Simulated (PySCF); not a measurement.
# C$_{5}$H$_{8}$BClO (SMILES O=C[C@H]1CCCB1Cl): what the fields show

```xyz
16

O    -2.2893    0.7011   -1.5191
C    -1.8963    1.0723   -0.4475
C    -0.8422    0.4002    0.3744
C    -0.5357   -1.0394   -0.0748
C     0.9454   -1.2817    0.2210
C     1.6530    0.0448   -0.1025
B     0.5765    1.1482    0.2434
Cl    0.8256    2.8072    0.4365
H    -2.2835    2.0040    0.0106
H    -1.1672    0.4338    1.4190
H    -1.1766   -1.7671    0.4212
H    -0.7186   -1.1017   -1.1486
H     1.0750   -1.5082    1.2807
H     1.3409   -2.1175   -0.3541
H     2.6147    0.1294    0.4025
H     1.8706    0.0835   -1.1741
```

Geometry: GFN2-xTB.

The calculation used PySCF, wB97X-D/def2-SVPD, SCF density, gas phase.

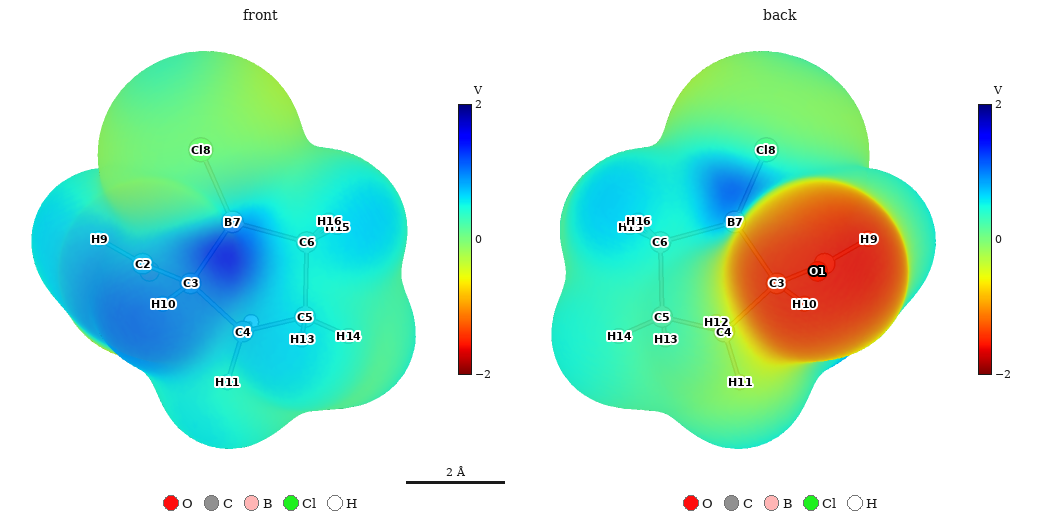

Figure 1. The molecular electrostatic potential painted on the density surface at 0.001 e/bohr³, seen from the front and from behind; red is negative and blue positive.

Describe the electrostatic potential map.

Answer. The most negative region (about −1.5 V) lies over O1, the most positive (about +1.2 V) over B7. O1 is a likely acceptor of a hydrogen bond.

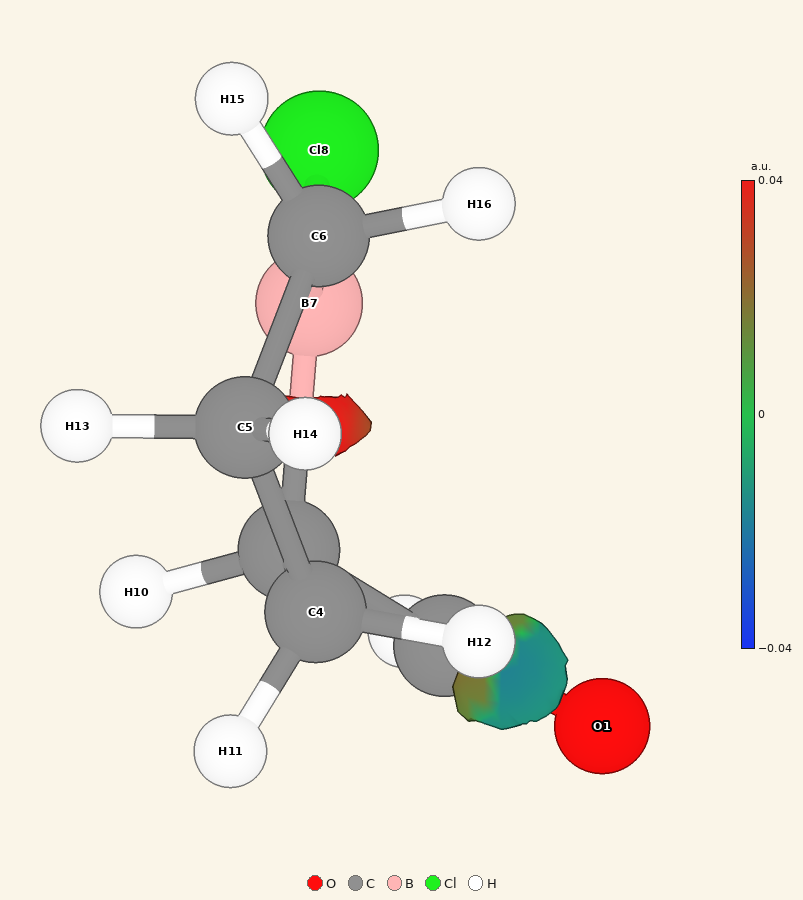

Figure 2. Non-covalent interaction (NCI) plot: the surface where the reduced density gradient is 0.5, for densities under 0.05 a.u., coloured by sign(λ₂)ρ; seen at an oblique angle.

Which non-covalent interactions does the plot reveal?

Answer. Between H12 and C4 on one side and O1 and C2 on the other: a weak contact, attractive (blue-green) on one side and crowded (olive to red) on the other; inside the ring or cage of C3, C4, C5, C6 and B7: steric crowding (red).

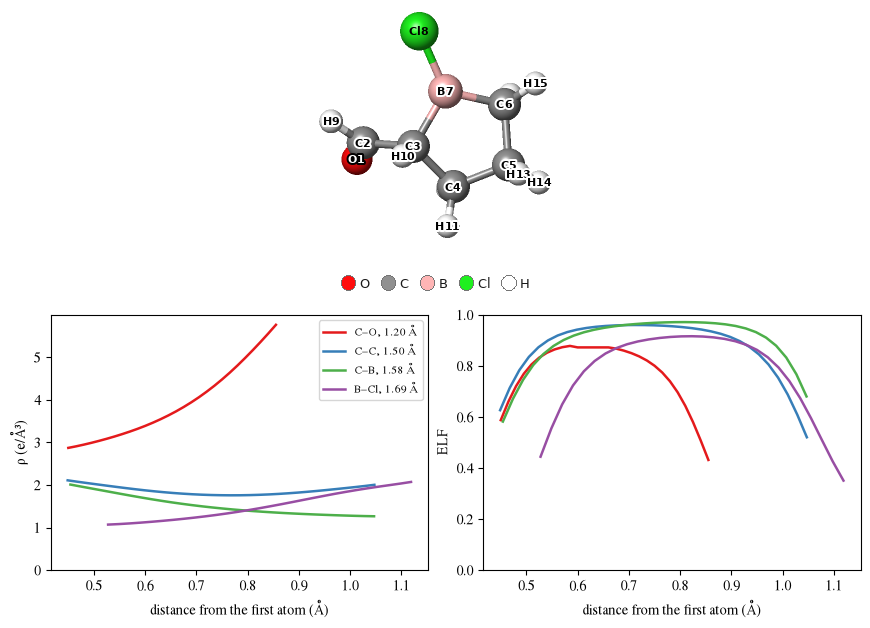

Figure 3. Electron density and ELF along straight lines between neighbouring atoms. The curves leave out the atomic cores. The structure is drawn too.

Compare the contacts.

Answer. C–O (1.20 Å): ρ at the midpoint is about 3.4 e/Å³; the ELF peaks at about 0.90 between the atoms (a multiple bond).
C–C (1.50 Å): the density is about 1.8 e/Å³ at the midpoint; the ELF peaks at about 0.95 between the atoms (localised, covalent bonding).
C–B (1.58 Å): the density is about 1.4 e/Å³ at the midpoint; the ELF peaks at about 1 between the atoms; a covalent bond.
B–Cl (1.69 Å): the density is about 1.5 e/Å³ at the midpoint; the ELF peaks at about 0.90 between the atoms; a short, strongly polar bond.

The TDDFT wB97X-D/def2-SVPD run behind this (16 atoms in its input) took 1.9 min of wall time on one thread of Arm Neoverse N1, with a peak memory of 1 GiB. The host was shared with other jobs, which can slow a run.
